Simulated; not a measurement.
# C2H3ClOSi: energies of removing a hydrogen from a Python script

Wanted for C2H3ClOSi: energies of removing a hydrogen.

Program: the Python package of the program. Level of theory: PBE/cc-pVDZ. These are calculated values, not measurements.

### 1 Starting point

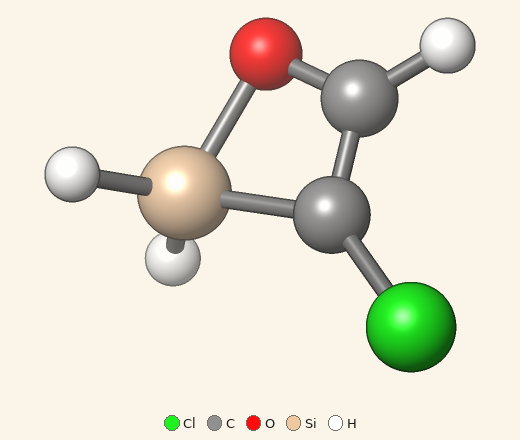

The structure that the script starts from, seen from a chosen angle (chlorine green, carbon grey, oxygen red, silicon light orange, hydrogen white).

No structure file is read: the coordinates are typed or built in the script.

### 2 Script

c2h3closi_bde.py reads:

```python
import dft


def energy_of(molecule, charge=0, unpaired=0):
    calc = (
        molecule.calculation()
        .basis(gaussian="cc-pVDZ")
        .functional("pbe")
    )
    if charge:
        calc = calc.charge(charge)
    if unpaired:
        calc = calc.spin("collinear", total=unpaired)
    report = calc.run(threads=1).report
    if report["published_state_doubts"]:
        print("  doubts:", report["published_state_doubts"])
    return report["free_energy_ev"]

def without(molecule, index):
    rest = dft.Crystal.molecule()
    for i, site in enumerate(molecule.cartesian_sites):
        if i != index:
            rest = rest.atom(site.symbol, site.position_ang)
    return rest

mol = (
    dft.Crystal.molecule()
    .atom("Cl", (-0.7214, 1.1958, 2.1392))
    .atom("C", (-0.126, 0.3644, 0.7502))
    .atom("C", (1.0222, -0.2579, 0.4779))
    .atom("O", (0.9634, -0.6966, -0.7265))
    .atom("Si", (-0.6554, -0.1162, -0.9254))
    .atom("H", (1.9178, -0.3336, 1.1629))
    .atom("H", (-1.6351, -1.1981, -0.9973))
    .atom("H", (-0.6734, 0.9851, -1.9369))
)

whole = energy_of(mol, 0)
hydrogen = energy_of(dft.Crystal.molecule().atom("H", (0, 0, 0)), 0, 1)
print(f"E(molecule) = {whole:.5f} eV, E(H) = {hydrogen:.5f} eV")
for index in [5, 7]:
    radical = energy_of(without(mol, index), 0, 1)
    print(f"H{index}: homolysis {96.485332 * (radical + hydrogen - whole):.1f} kJ/mol")
    anion = energy_of(without(mol, index), -1)
    print(f"H{index}: loss of a proton {96.485332 * (anion - whole):.1f} kJ/mol")
```

### 3 The calls as engine input

The package turns the script's settings into the engine's input (first run):

```yaml
crystal:
  periodic: [false, false, false]
  atoms:
    - { symbol: Cl, position_ang: [-0.7214, 1.1958, 2.1392] }
    - { symbol: C, position_ang: [-0.126, 0.3644, 0.7502] }
    - { symbol: C, position_ang: [1.0222, -0.2579, 0.4779] }
    - { symbol: O, position_ang: [0.9634, -0.6966, -0.7265] }
    - { symbol: Si, position_ang: [-0.6554, -0.1162, -0.9254] }
    - { symbol: H, position_ang: [1.9178, -0.3336, 1.1629] }
    - { symbol: H, position_ang: [-1.6351, -1.1981, -0.9973] }
    - { symbol: H, position_ang: [-0.6734, 0.9851, -1.9369] }
basis:
  gaussian:
    orbitals: cc-pVDZ
hamiltonian:
  xc: pbe
```

### 4 The run

Command:

```console
python c2h3closi_bde.py
```

The log of the run:

```text
E(molecule) = -24554.89332 eV, E(H) = -13.56836 eV
H5: homolysis 458.1 kJ/mol
H5: loss of a proton 1678.8 kJ/mol
H7: homolysis 367.6 kJ/mol
H7: loss of a proton 1556.1 kJ/mol
```

It took 19 s on 1 thread of Arm Neoverse V1, shared host; peak memory 0.21 GiB.

### 5 Inputs of later runs

The engine's inputs for some of the other runs:

Run 2, against run 1:

```diff
@@ -4,8 +4 @@
-    - { symbol: Cl, position_ang: [-0.7214, 1.1958, 2.1392] }
-    - { symbol: C, position_ang: [-0.126, 0.3644, 0.7502] }
-    - { symbol: C, position_ang: [1.0222, -0.2579, 0.4779] }
-    - { symbol: O, position_ang: [0.9634, -0.6966, -0.7265] }
-    - { symbol: Si, position_ang: [-0.6554, -0.1162, -0.9254] }
-    - { symbol: H, position_ang: [1.9178, -0.3336, 1.1629] }
-    - { symbol: H, position_ang: [-1.6351, -1.1981, -0.9973] }
-    - { symbol: H, position_ang: [-0.6734, 0.9851, -1.9369] }
+    - { symbol: H, position_ang: [0.0, 0.0, 0.0] }
@@ -16,0 +10,3 @@
+magnetization:
+  spin_polarized: true
+  initial_magnetization: 1.0
```

Run 3, against run 1:

```diff
@@ -9 +8,0 @@
-    - { symbol: H, position_ang: [1.9178, -0.3336, 1.1629] }
@@ -16,0 +16,3 @@
+magnetization:
+  spin_polarized: true
+  initial_magnetization: 1.0
```

Run 6, against run 1:

```diff
@@ -11 +10,0 @@
-    - { symbol: H, position_ang: [-0.6734, 0.9851, -1.9369] }
@@ -16,0 +16 @@
+total_charge: -1.0
```

### 6 What the script built

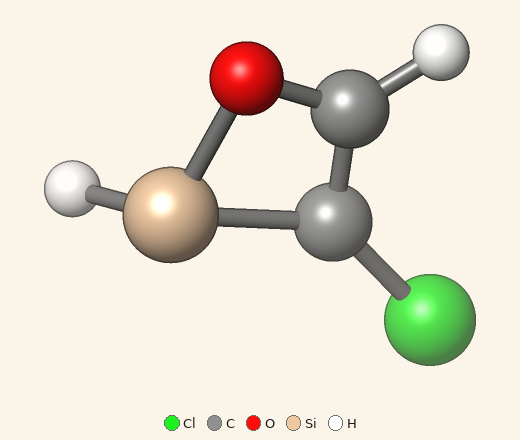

The system of run 6 as the script built it (7 atoms; chlorine green, carbon grey, oxygen red, silicon light orange, hydrogen white).

### 7 The runs side by side

The 6 runs, in the order started:

```
run                system  unpaired or total moment  energy (eV)  <S²>  SCF cycles  CPU time (s)
  1             C2H3ClOSi                   not set  -24554.8933  0.00          18           2.6
  2                     H                         1     -13.5684  0.75           6          0.04
  3             C2H2ClOSi                         1  -24536.5774  0.76          28           5.5
  4  C2H2ClOSi, charge -1                   not set  -24537.4942  0.00          23           2.8
  5             C2H2ClOSi                         1  -24537.5154  0.75          25             5
  6  C2H2ClOSi, charge -1                   not set  -24538.7655  0.00          17           2.2
```

Totals carry meaning only in balanced differences at one level of theory.

### 8 Outcome

```
                                              quantity                              value
weakest bond to hydrogen among those tried (homolysis)  H7 (counted from 0), 367.6 kJ/mol
            easiest loss of a proton among those tried                  H7, 1556.1 kJ/mol
                                         runs compared                                  6
```

In words: Atoms are numbered as in the script, from 0. The fragments aren't relaxed and zero-point energy is left out, so these aren't bond dissociation enthalpies. Losing a bare proton in the gas phase costs far more than homolysis, as charges must be parted. All 6 runs converged, in 6 to 28 cycles. What to keep in mind:
- Total energies depend on the basis set; only differences at equal settings carry meaning.
- The geometry is a force-field or estimated start, not a minimum of this method, and the basis set is short of its limit. All parts are taken at fixed geometry, without zero-point energy.
- Anions want diffuse functions, which this basis lacks.
